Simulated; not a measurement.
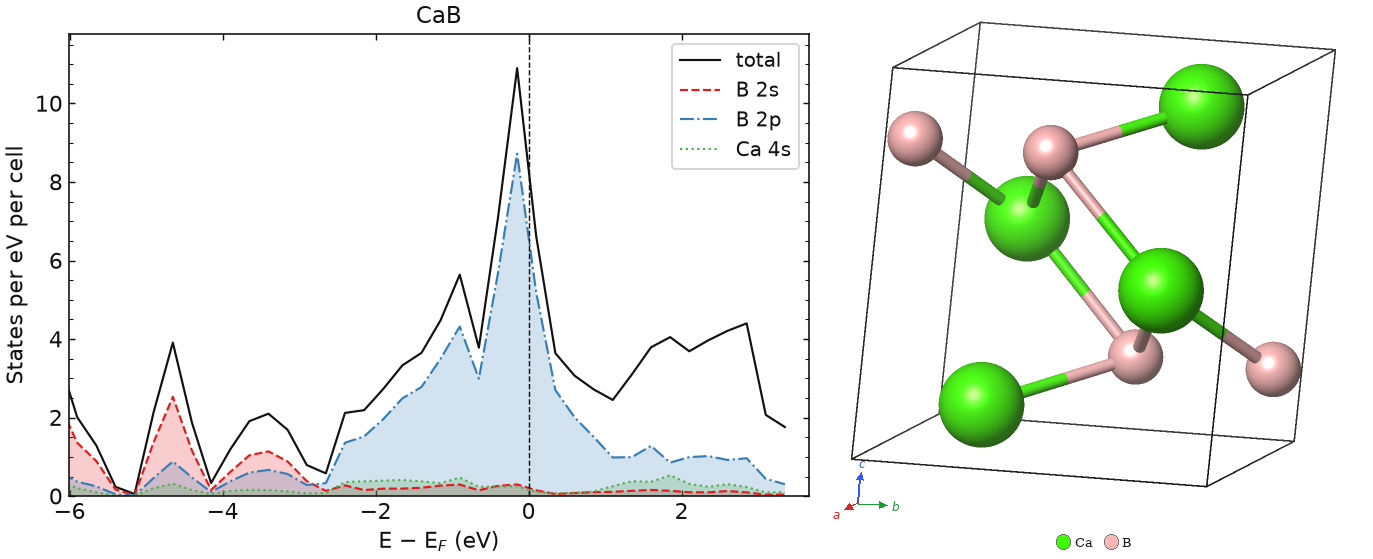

Density of states, beside the structure. Energies are counted from the Fermi level. The partial curves are projected on Löwdin-orthogonalised atomic shells; they sum to less than the total at higher energies, where shells without a projector contribute.

System: CaB, space group P1 (No. 1), 8 atoms in the cell.

```yaml
crystal:
  lattice:
    - [3.97170, -0.03832, -0.02869]
    - [2.04301, -5.99037, -0.04011]
    - [0.04281, -0.02576, -5.96460]
  atoms:
    - { symbol: Ca, position: [0.44924, 0.10461, 0.75620] }
    - { symbol: Ca, position: [0.55457, 0.88798, 0.25450] }
    - { symbol: B, position: [0.09818, 0.81270, 0.93728] }
    - { symbol: B, position: [0.90483, 0.19609, 0.44462] }
    - { symbol: B, position: [0.90257, 0.19036, 0.05797] }
    - { symbol: B, position: [0.09311, 0.80193, 0.55821] }
    - { symbol: Ca, position: [0.72924, 0.54848, 0.74701] }
    - { symbol: Ca, position: [0.28861, 0.45352, 0.24473] }
```

DFT with PBEsol, PAW plane waves, no spin polarisation, 5×3×3 k mesh, 420 eV cutoff, cold smearing of 0.018 eV.

Question: What is the density of states at the Fermi level?

Answer: It is a metal. The density of states at the Fermi level isn't well fixed here: it changes fast, and within 0.3 eV it runs from 4.2 to 11 per eV and cell.

Question: Which states dominate at the Fermi level?

Answer: By projected weight, the states within 0.3 eV of the Fermi level are B 2p almost alone.

Question: Where is the tallest peak in the window, and which states make it?

Answer: The tallest peak in the window is at −0.2 eV; by projected weight it is B 2p almost alone.

The structure was built from a prototype or by substitution, so it need not be a known phase. The atoms aren't at rest in this cell (largest force 2.5 eV/Å), so the relaxed material can differ.

The run behind this (8 atoms in its input) took 57 s on one thread (processor not recorded). The program was a development build.
